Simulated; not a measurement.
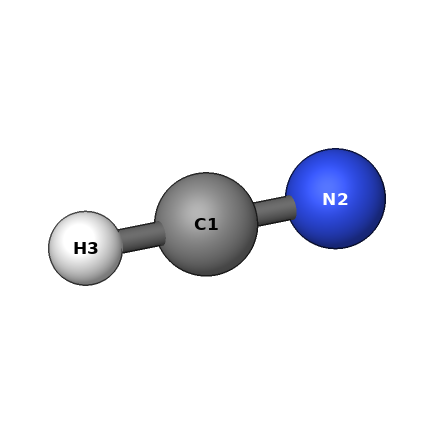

The questions are on Mulliken charges. The geometry was computed by an optimisation with PBE0-D4/def2-TZVP. No frequency run is at hand to confirm it as a minimum. Level of theory: RKS PBE0-D4/def2-TZVP.

Give the Mulliken charges atom by atom.

| atom | value (e) |
| --- | --- |
| C1 | −0.19 |
| N2 | −0.02 |
| H3 | 0.20 |

Mulliken values depend strongly on the basis set and can even reverse the polarity of a bond.

The PBE0-D4/def2-TZVP relaxation behind this (3 atoms in its input) needed 1.4 s on 4 threads of Arm Neoverse V2. The host was shared, so the time is rough. The program was a development build.
